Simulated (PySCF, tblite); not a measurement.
# C₆H₁₄AsB: geometry, infrared bands and NMR shifts

Wanted: the infrared bands and NMR shifts of C₆H₁₄AsB (`CCB([AsH2])C1CCC1`), by calculation.

Computed with tblite 0.8.0 and PySCF 2.14.0, with density-fitted response routines of our own, on a single molecule in the gas phase. Atoms are numbered from 0 throughout.

**1. Starting geometry**

22 atoms, charge 0, multiplicity 1; geometry from: force field or distance geometry start.

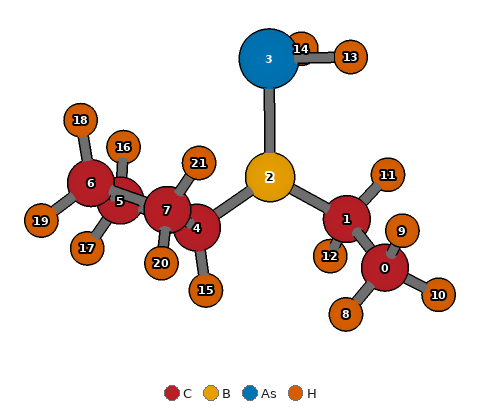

The starting geometry (carbon red, boron amber, arsenic blue, hydrogen orange), atoms numbered; sticks join atoms by distance.

**2. Optimising the geometry with GFN2-xTB**

What the job is given:

```
{"job": {"kind": "relax", "xc": "GFN2-xTB", "basis": "xTB"}, "charge": 0, "multiplicity": 1}
C     -2.533300    -0.220400    -1.071900
C     -2.076300    -0.131100     0.367800
B     -0.530100     0.301300     0.471800
As    -0.064900     2.118800     1.299900
C      0.610300    -0.668400    -0.090700
C      1.767300    -0.905900     0.862400
C      2.725200    -0.239500    -0.126400
C      1.574400     0.003600    -1.080500
H     -1.959300    -0.987900    -1.628500
H     -2.431500     0.766400    -1.568700
H     -3.617900    -0.503600    -1.096200
H     -2.701000     0.601300     0.920900
H     -2.199000    -1.122900     0.878100
H     -1.179700     2.844400     0.497900
H     -0.991200     1.857100     2.544200
H      0.203600    -1.621600    -0.484800
H      1.707600    -0.345500     1.829500
H      1.991800    -1.992400     0.999000
H      3.154600     0.707100     0.277200
H      3.484600    -0.948600    -0.523700
H      1.672500    -0.577700    -2.021200
H      1.382100     1.085000    -1.256900
```

Command:

```
> OMP_NUM_THREADS=1 python probes_run.py task.json out
```

One launch serves the whole session: the jobs run in the order shown.

What it wrote:

```text
step      E/eV     max force
  0    -640.21173    1.681
  1    -640.37125    0.635
  2    -640.42461    0.482
  3    -640.46393    0.319
  4    -640.47981    0.338
  5    -640.49284    0.294
  6    -640.50150    0.239
  7    -640.50606    0.149
  8    -640.50740    0.070
  9    -640.50799    0.058
 10    -640.50843    0.056
 11    -640.50881    0.057
 12    -640.50914    0.051
 13    -640.50948    0.055
 14    -640.50984    0.051
 15    -640.51025    0.050
 16    -640.51074    0.062
 17    -640.51136    0.065
 18    -640.51205    0.080
 19    -640.51269    0.062
 20    -640.51321    0.048
 21    -640.51365    0.054
 22    -640.51404    0.049
 23    -640.51430    0.030
 24    -640.51441    0.017
 25    -640.51446    0.017
 26    -640.51453    0.020
 27    -640.51463    0.027
 28    -640.51475    0.029
 29    -640.51485    0.022
 30    -640.51492    0.019
 31    -640.51499    0.017
 32    -640.51506    0.022
 33    -640.51515    0.025
 34    -640.51524    0.017
 35    -640.51534    0.028
 36    -640.51549    0.038
 37    -640.51576    0.049
 38    -640.51620    0.075
 39    -640.51683    0.084
 40    -640.51752    0.070
 41    -640.51822    0.057
 42    -640.51894    0.062
 43    -640.51966    0.062
 44    -640.52042    0.066
 45    -640.52113    0.065
 46    -640.52187    0.076
 47    -640.52252    0.099
 48    -640.52344    0.112
 49    -640.52428    0.081
 50    -640.52522    0.049
 51    -640.52543    0.040
 52    -640.52592    0.036
 53    -640.52613    0.033
 54    -640.52642    0.039
 55    -640.52668    0.040
 56    -640.52699    0.038
 57    -640.52730    0.034
 58    -640.52757    0.037
 59    -640.52782    0.037
 60    -640.52805    0.039
 61    -640.52833    0.040
 62    -640.52868    0.041
 63    -640.52912    0.046
 64    -640.52960    0.048
 65    -640.53003    0.049
 66    -640.53039    0.037
 67    -640.53072    0.043
 68    -640.53107    0.041
 69    -640.53140    0.042
 70    -640.53170    0.039
 71    -640.53195    0.044
 72    -640.53217    0.037
 73    -640.53234    0.027
 74    -640.53245    0.021
 75    -640.53252    0.019
 76    -640.53259    0.022
 77    -640.53268    0.030
 78    -640.53280    0.027
 79    -640.53294    0.030
 80    -640.53312    0.032
 81    -640.53335    0.034
 82    -640.53363    0.046
 83    -640.53394    0.041
 84    -640.53424    0.038
 85    -640.53456    0.043
 86    -640.53491    0.050
 87    -640.53537    0.060
 88    -640.53597    0.055
 89    -640.53661    0.067
 90    -640.53725    0.066
 91    -640.53801    0.069
 92    -640.53904    0.089
 93    -640.54024    0.154
 94    -640.53311    0.456
 95    -640.54277    0.095
 96    -640.54437    0.107
 97    -640.54875    0.191
 98    -640.55184    0.192
 99    -640.55434    0.093
100    -640.55628    0.180
101    -640.55819    0.149
102    -640.56171    0.098
103    -640.56449    0.169
104    -640.56684    0.119
105    -640.56910    0.107
106    -640.57338    0.194
107    -640.57575    0.167
108    -640.57936    0.136
109    -640.58409    0.286
110    -640.58690    0.139
111    -640.59010    0.110
112    -640.59506    0.238
113    -640.59884    0.100
114    -640.60076    0.090
115    -640.60332    0.099
116    -640.60465    0.081
117    -640.60694    0.068
118    -640.60869    0.066
119    -640.60992    0.060
120    -640.61057    0.058
121    -640.61120    0.052
122    -640.61184    0.048
123    -640.61241    0.039
124    -640.61273    0.026
125    -640.61291    0.025
126    -640.61307    0.027
127    -640.61325    0.031
128    -640.61346    0.039
129    -640.61365    0.037
130    -640.61380    0.025
131    -640.61392    0.022
132    -640.61404    0.021
133    -640.61420    0.031
134    -640.61439    0.037
135    -640.61458    0.029
136    -640.61474    0.026
137    -640.61489    0.022
138    -640.61504    0.028
139    -640.61521    0.035
140    -640.61539    0.034
141    -640.61556    0.035
142    -640.61572    0.030
143    -640.61588    0.026
144    -640.61604    0.020
145    -640.61622    0.020
146    -640.61637    0.018
147    -640.61649    0.021
148    -640.61658    0.020
149    -640.61664    0.016
150    -640.61669    0.015
151    -640.61674    0.016
152    -640.61680    0.017
153    -640.61687    0.015
154    -640.61694    0.015
155    -640.61703    0.022
156    -640.61717    0.031
157    -640.61737    0.038
158    -640.61766    0.038
159    -640.61799    0.029
160    -640.61832    0.038
161    -640.61862    0.042
162    -640.61890    0.039
163    -640.61919    0.032
164    -640.61946    0.034
165    -640.61970    0.029
166    -640.61993    0.033
167    -640.62019    0.033
168    -640.62046    0.030
169    -640.62073    0.039
170    -640.62097    0.037
171    -640.62125    0.035
172    -640.62153    0.040
173    -640.62194    0.046
174    -640.62247    0.054
175    -640.62325    0.073
176    -640.62401    0.084
177    -640.62490    0.075
178    -640.62561    0.067
179    -640.62660    0.055
180    -640.62702    0.044
181    -640.62736    0.039
182    -640.62757    0.029
183    -640.62775    0.022
184    -640.62795    0.019
185    -640.62805    0.015
186    -640.62810    0.016
187    -640.62815    0.014
188    -640.62820    0.013
189    -640.62825    0.015
190    -640.62829    0.013
191    -640.62834    0.019
192    -640.62841    0.024
193    -640.62852    0.025
194    -640.62865    0.024
195    -640.62881    0.026
196    -640.62897    0.028
197    -640.62915    0.033
198    -640.62937    0.037
199    -640.62966    0.041
200    -640.63007    0.041
201    -640.63055    0.052
202    -640.63115    0.052
203    -640.63156    0.054
204    -640.63229    0.054
205    -640.63290    0.067
206    -640.63365    0.066
207    -640.63422    0.076
208    -640.63510    0.065
209    -640.63605    0.076
210    -640.63751    0.084
211    -640.63730    0.153
212    -640.63910    0.063
213    -640.63951    0.067
214    -640.64033    0.059
215    -640.64109    0.068
216    -640.64179    0.063
217    -640.64237    0.075
218    -640.64289    0.038
219    -640.64340    0.043
220    -640.64373    0.042
221    -640.64393    0.049
222    -640.64417    0.026
223    -640.64435    0.032
224    -640.64456    0.026
225    -640.64470    0.029
226    -640.64487    0.019
227    -640.64504    0.024
228    -640.64522    0.024
229    -640.64540    0.042
230    -640.64552    0.045
231    -640.64567    0.034
232    -640.64583    0.026
233    -640.64608    0.035
234    -640.64625    0.042
235    -640.64641    0.034
236    -640.64651    0.023
237    -640.64658    0.025
238    -640.64661    0.028
239    -640.64669    0.013
240    -640.64672    0.009
```

The steps of the relaxation: (not every step is listed)

| step | energy from step 0 (eV) | largest force (eV/Å) |
| --- | --- | --- |
| 0 | 0.0000 | 1.6815 |
| 1 | -0.1595 | 0.6354 |
| 2 | -0.2129 | 0.4818 |
| 3 | -0.2522 | 0.3187 |
| 4 | -0.2681 | 0.3376 |
| 5 | -0.2811 | 0.2942 |
| 6 | -0.2898 | 0.2393 |
| 7 | -0.2943 | 0.1487 |
| 8 | -0.2957 | 0.0699 |
| 30 | -0.3032 | 0.0191 |
| 52 | -0.3142 | 0.0363 |
| 74 | -0.3207 | 0.0209 |
| 96 | -0.3326 | 0.1073 |
| 118 | -0.3970 | 0.0662 |
| 140 | -0.4037 | 0.0341 |
| 162 | -0.4072 | 0.0391 |
| 184 | -0.4162 | 0.0190 |
| 206 | -0.4219 | 0.0656 |
| 228 | -0.4335 | 0.0240 |
| 235 | -0.4347 | 0.0340 |
| 236 | -0.4348 | 0.0233 |
| 237 | -0.4348 | 0.0250 |
| 238 | -0.4349 | 0.0280 |
| 239 | -0.4350 | 0.0135 |
| 240 | -0.4350 | 0.0092 |

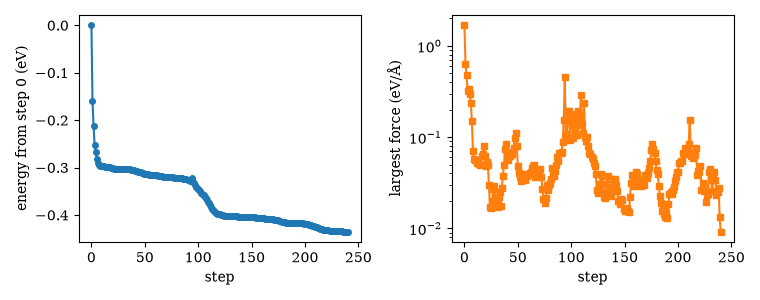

Energy and largest force along the relaxation.

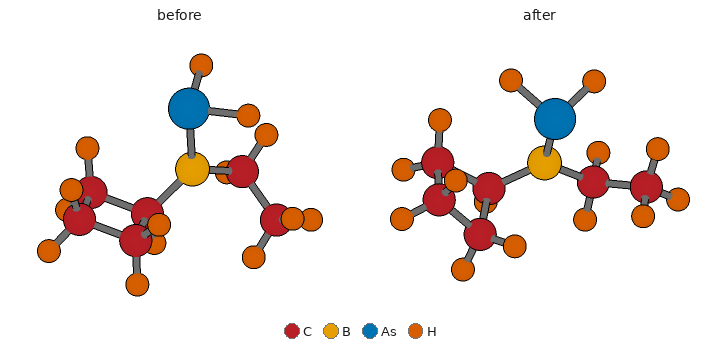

The geometry before (left) and after (right).

Distances of close pairs at the start and the end, largest changes first:

| bond | before (Å) | after (Å) | change (Å) |
| --- | --- | --- | --- |
| As3–H14 | 1.573 | 1.501 | -0.072 |
| As3–H13 | 1.553 | 1.501 | -0.052 |
| B2–As3 | 2.051 | 2.011 | -0.040 |
| C0–H10 | 1.121 | 1.089 | -0.032 |
| C5–H17 | 1.118 | 1.089 | -0.029 |
| C5–H16 | 1.119 | 1.092 | -0.027 |
| C1–H12 | 1.122 | 1.095 | -0.027 |
| C4–C5 | 1.518 | 1.543 | +0.025 |

The next job starts from the end point, and lists it.

**3. Harmonic vibrations with GFN2-xTB**

What the job is given:

```
{"job": {"kind": "ir", "xc": "GFN2-xTB", "basis": "xTB"}, "charge": 0, "multiplicity": 1}
C     -2.779226     0.556614    -1.021274
C     -1.956966    -0.426263    -0.182868
B     -0.551782     0.108778     0.317083
As    -0.207874     2.075088     0.561734
C      0.622603    -0.943091     0.362841
C      1.901970    -0.619261     1.162457
C      2.553378    -0.076628    -0.113255
C      1.450779    -0.740451    -0.942903
H     -2.237778     0.824101    -1.928556
H     -2.976457     1.471465    -0.460793
H     -3.735376     0.124532    -1.312445
H     -2.539931    -0.685434     0.710757
H     -1.857080    -1.362647    -0.741519
H     -1.496050     2.351416     1.280769
H      0.495955     1.947137     1.881277
H      0.279657    -1.973445     0.491355
H      1.789737     0.091430     1.983686
H      2.400051    -1.511905     1.537972
H      2.509837     1.013703    -0.168205
H      3.572919    -0.400546    -0.314727
H      1.759454    -1.684172    -1.388419
H      0.991771    -0.121034    -1.715815
```

What it wrote:

```text
mode    cm-1     km/mol
  1      15.3      0.04
  2      48.8      0.10
  3      98.8      0.17
  4     112.8      0.10
  5     139.0      0.14
  6     170.8      0.32
  7     210.2      1.27
  8     238.8      0.54
  9     312.0      1.38
 10     362.5     10.92
 11     405.2      5.22
 12     437.3     11.45
 13     624.9     18.98
 14     686.3     31.86
 15     704.8      2.04
 16     733.4     19.97
 17     817.5      1.30
 18     839.1      2.62
 19     884.1     61.09
 20     961.5     12.54
 21     963.7     33.18
 22     981.0      9.38
 23     999.4      5.99
 24    1025.8    183.49
 25    1031.9     18.14
 26    1040.6      4.53
 27    1053.9      2.38
 28    1089.7     13.55
 29    1098.5     21.18
 30    1127.9     24.33
 31    1169.1      1.04
 32    1186.7      1.46
 33    1215.2      4.66
 34    1227.3      4.00
 35    1239.2      0.09
 36    1257.4      0.73
 37    1261.8      0.53
 38    1295.6      7.23
 39    1316.3      6.75
 40    1409.8      1.47
 41    1466.3      0.28
 42    1470.7      7.04
 43    1474.2      1.22
 44    1489.4      2.71
 45    1496.0      6.00
 46    1507.8      4.06
 47    1905.7    545.83
 48    1907.9    796.18
 49    2904.4     35.22
 50    2932.0     34.63
 51    2943.2      0.15
 52    2945.4     45.58
 53    2953.1     55.43
 54    2961.7     95.34
 55    2987.7     57.48
 56    2996.2     42.88
 57    3000.8     40.23
 58    3003.1     49.23
 59    3009.7    113.08
 60    3016.5     42.48
```

The strongest bands and the atoms that carry them (share of the mass-weighted mode):

| cm⁻¹ | km/mol | atoms |
| --- | --- | --- |
| 884 | 61.1 | B2 34 % |
| 1026 | 183.5 | H13 45 %, H14 45 % |
| 1906 | 545.8 | H14 84 %, H13 15 % |
| 1908 | 796.2 | H13 84 %, H14 15 % |
| 2953 | 55.4 | H16 52 %, H21 37 % |
| 2962 | 95.3 | H21 37 %, H18 34 %, H16 21 % |
| 2988 | 57.5 | H9 88 % |
| 3010 | 113.1 | H19 39 %, H20 34 %, H17 18 % |

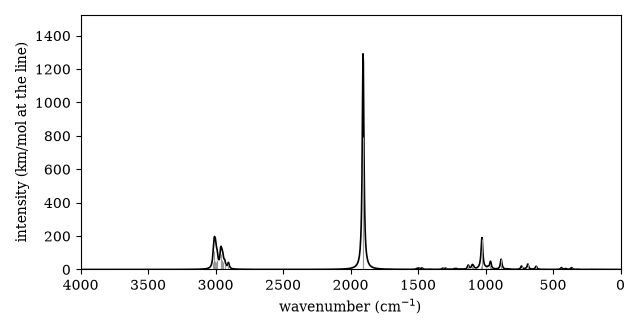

The infrared spectrum from these modes, unscaled. Lines are broadened to a width of 14 cm⁻¹ (Lorentzian).

**4. Shielding tensors: PBE0/pcSseg-1**

Same as in step 3 but for these lines:

```diff
@@ -1,2 +1,2 @@
-{"job": {"kind": "ir", "xc": "GFN2-xTB", "basis": "xTB"}, "charge": 0, "multiplicity": 1}
+{"job": {"kind": "nmr", "xc": "PBE0", "basis": "pcSseg-1"}, "charge": 0, "multiplicity": 1}
 C     -2.779226     0.556614    -1.021274
```

Method: GIAO PBE0/pcSseg-1 NMR shielding, non-relativistic, gas phase.

What it wrote:

```text
coarse grid: 78200 points
cycle   1  E = -2496.8207100472  dE = -5.747e-02  |g| = 7.962e-01  |ddm| = 4.205e+00
cycle   2  E = -2496.8037355422  dE =  1.697e-02  |g| = 6.974e-01  |ddm| = 9.994e-01
cycle   3  E = -2496.8855583862  dE = -8.182e-02  |g| = 1.360e-01  |ddm| = 6.939e-01
cycle   4  E = -2496.8901468056  dE = -4.588e-03  |g| = 3.235e-02  |ddm| = 1.703e-01
cycle   5  E = -2496.8903882570  dE = -2.415e-04  |g| = 8.516e-03  |ddm| = 4.010e-02
cycle   6  E = -2496.8904076283  dE = -1.937e-05  |g| = 1.477e-03  |ddm| = 9.921e-03
cycle   7  E = -2496.8904080615  dE = -4.332e-07  |g| = 4.601e-04  |ddm| = 1.630e-03
final grid: 166744 points
cycle   8  E = -2496.8904264151  dE = -1.046e-07  |g| = 4.938e-04  |ddm| = 2.867e-03
cycle   9  E = -2496.8904264006  dE =  1.453e-08  |g| = 5.723e-04  |ddm| = 9.213e-04
cycle  10  E = -2496.8904264624  dE = -6.177e-08  |g| = 3.185e-05  |ddm| = 4.713e-04
cycle  11  E = -2496.8904264626  dE = -2.465e-10  |g| = 9.368e-06  |ddm| = 4.798e-05
converged SCF energy = -2496.8904264626

GIAO shielding tensors (ppm)
atom      isotropic    diamagn.    paramagn.     s11        s22        s33       span
  0 C      172.619     246.372     -73.753    161.026    171.986    184.845     23.819
  1 C      156.530     252.646     -96.115    139.948    158.911    170.731     30.783
  2 B       -2.368     188.241    -190.609    -77.057    -38.155    108.107    185.164
  3 As    1877.761    2878.751   -1000.991   1797.674   1834.799   2000.810    203.136
  4 C      149.028     249.813    -100.785    137.386    145.450    164.249     26.863
  5 C      159.960     250.505     -90.545    148.466    159.154    172.259     23.794
  6 C      166.885     253.231     -86.346    153.262    166.035    181.358     28.096
  7 C      166.510     249.394     -82.884    150.932    160.454    188.144     37.212
  8 H       30.782      30.311       0.471     27.042     29.426     35.879      8.837
  9 H       30.088      30.049       0.039     24.691     31.506     34.068      9.378
 10 H       30.355      27.429       2.926     25.115     27.766     38.184     13.069
 11 H       30.372      31.237      -0.865     26.262     29.131     35.723      9.461
 12 H       30.029      33.350      -3.321     25.321     30.333     34.435      9.114
 13 H       29.040      30.653      -1.613     20.680     25.490     40.950     20.270
 14 H       28.800      30.764      -1.964     20.254     25.592     40.554     20.300
 15 H       28.959      33.810      -4.851     24.567     28.526     33.785      9.218
 16 H       29.424      31.778      -2.354     24.337     30.175     33.761      9.424
 17 H       29.300      31.024      -1.724     26.265     26.599     35.037      8.772
 18 H       29.448      31.374      -1.926     24.972     30.871     32.501      7.529
 19 H       29.729      29.699       0.029     25.756     26.522     36.908     11.151
 20 H       29.307      31.245      -1.937     25.707     27.130     35.085      9.378
 21 H       30.318      31.726      -1.408     26.364     29.304     35.286      8.922
```

Wall time 98 s (1 thread of Arm Neoverse N1, shared host); peak memory 0.97 GiB.

Shifts follow as δ = σ(reference) − σ, with reference shieldings (ppm) from runs at the same level and on the same kind of geometry: 1H TMS 31.72, 13C TMS 186.9, 11B BF3·OEt2 100.1, 75As AsH3 1989. The references are single molecules in the gas phase. Shifts against hydride references such as AlH4− lie on their own scale. Atoms listed in one row are averaged.

| atoms | environment | σ (ppm) | δ (ppm) |
| --- | --- | --- | --- |
| C4 | sp3 CH bonded to B | 149.0 | 37.9 |
| C1 | sp3 CH2 bonded to B | 156.5 | 30.4 |
| C5, C7 | sp3 CH2 in a ring | 163.2 | 23.7 |
| C6 | sp3 CH2 in a ring | 166.9 | 20.0 |
| C0 | methyl carbon | 172.6 | 14.3 |
| H13, H14 | hydrogen on an arsenic bonded to B | 28.92 | 2.80 |
| H15 | hydrogen on an sp3 CH bonded to B | 28.96 | 2.76 |
| H17, H20 | hydrogen on an sp3 CH2 in a ring | 29.30 | 2.41 |
| H18 | hydrogen on an sp3 CH2 in a ring | 29.45 | 2.27 |
| H19 | hydrogen on an sp3 CH2 in a ring | 29.73 | 1.99 |
| H16, H21 | hydrogen on an sp3 CH2 in a ring | 29.87 | 1.85 |
| H11, H12 | hydrogen on an sp3 CH2 bonded to B | 30.20 | 1.52 |
| H8, H9, H10 | hydrogen on a methyl carbon | 30.41 | 1.31 |
| B2 | boron bonded to 2 C, As | -2.4 | 102.4 |
| As3 | arsenic bonded to B, 2 H | 1878 | 111 |

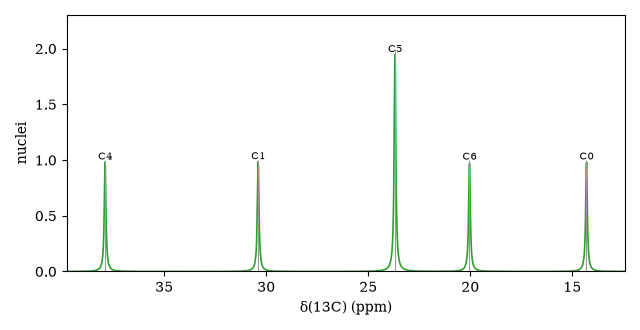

13C lines at the computed shifts, without couplings. Lines are broadened to a width of 0.09 ppm (Lorentzian).

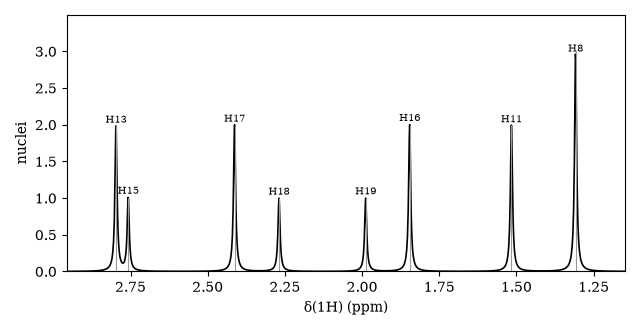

1H lines at the computed shifts, without couplings. Lines are broadened to a width of 0.01 ppm (Lorentzian).

Charges from the same density, by scheme (e):

| atoms | Mulliken | IAO | Hirshfeld | ESP fit |
| --- | --- | --- | --- | --- |
| C0 | -0.28 | -0.41 | -0.12 | -0.31 |
| C1 | -0.49 | -0.39 | -0.14 | 0.25 |
| B2 | 0.48 | 0.12 | 0.14 | -0.02 |
| As3 | -0.26 | 0.08 | 0.06 | -0.25 |
| C4 | -0.49 | -0.24 | -0.10 | 0.12 |
| C5, C7 | -0.17 | -0.25 | -0.07 | -0.23 |
| C6 | -0.24 | -0.26 | -0.07 | 0.05 |

IAO charges:

C0 -0.41; C1 -0.39; B2 0.12; As3 0.08; C4 -0.24; C5 -0.26; C6 -0.26; C7 -0.24; H8 0.13; H9 0.13; H10 0.14; H11 0.16; H12 0.14; H13 -0.02; H14 -0.02; H15 0.13; H16 0.12; H17 0.13; H18 0.13; H19 0.14; H20 0.14; H21 0.13

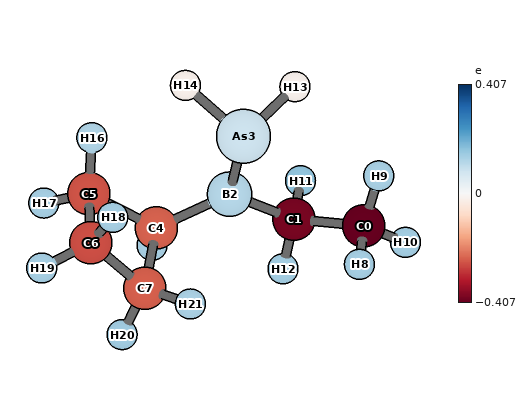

IAO charges, as colours on the atoms.

Mayer bond orders: C0–C1 1.07, C1–B2 0.99, B2–As3 1.06, B2–C4 0.94, C4–C5 1.02, C5–C6 1.04, C6–C7 1.03, C7–C4 0.98.

Ring of atoms C4, C5, C6, C7: NICS(0) 1.0, NICS(1) 0.3, NICS(1)zz 0.7 ppm (means of both faces).

The two faces differ (NICS(1)zz 3.9 and -2.5 ppm).

**5. Summary of results**

| quantity | value |
| --- | --- |
| strongest single infrared mode (GFN2-xTB) | 1908 cm⁻¹, 796 km/mol |
| zero-point energy (GFN2-xTB) | 114.6 kcal/mol |
| 13C shifts against TMS (PBE0/pcSseg-1, means over atoms taken as alike) | 37.9, 30.4, 23.7, 20.0, 14.3 ppm |
| 1H shifts against TMS (PBE0/pcSseg-1, means over atoms taken as alike) | 2.80, 2.76, 2.41, 2.27, 1.99, 1.85, 1.52, 1.31 ppm |
| 11B shifts against BF3·OEt2 (PBE0/pcSseg-1) | 102.4 ppm |
| 75As shifts against AsH3 (PBE0/pcSseg-1) | 111 ppm |

Over 240 steps the energy fell by 0.435 eV; of the close pairs, As3–H14 changed most, 1.573 to 1.501 Å. No mode is imaginary among the 60: a minimum at this level. GFN2-xTB is a fitted tight-binding method: band positions and strengths are rough. Its intensities can rank the bands wrongly. At PBE0/pcSseg-1: The largest span, 203 ppm, is at As3, where the paramagnetic term is -1001 ppm. Spin-orbit coupling is left out, which matters for shieldings and couplings at and beside the heavy atoms.
